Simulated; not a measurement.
# C on the Ti(0001) surface

C atoms on one face of a Ti(0001) slab of four planes, one for every nine atoms of the outermost plane. The atoms were relaxed with PBE. Deeper planes are drawn paler.

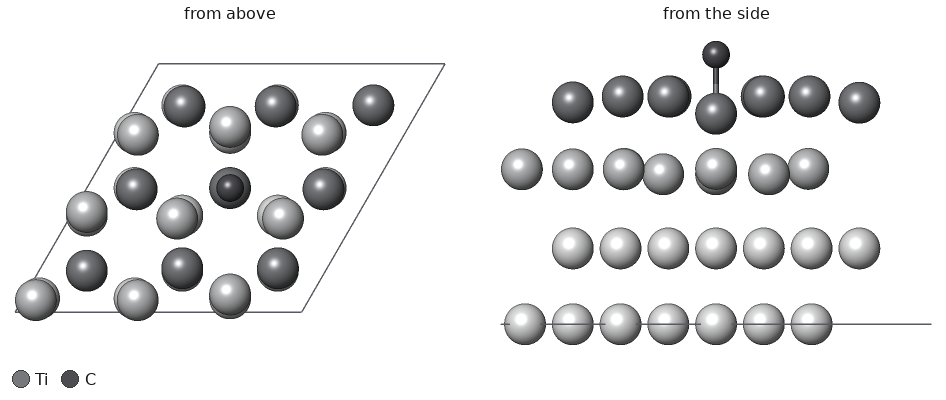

Each C sits on top of one atom, 1.39 Å above the outermost plane of Ti, with C–Ti distances of 1.82 Å. Whether another site would be lower in energy isn't told by this run.

Measured cost: 19 min on 4 threads of Arm Neoverse V1, shared host (relaxation of atoms, PBE, Ti36C, 37 atoms, k-mesh 4×4×1, cutoff 420 eV).
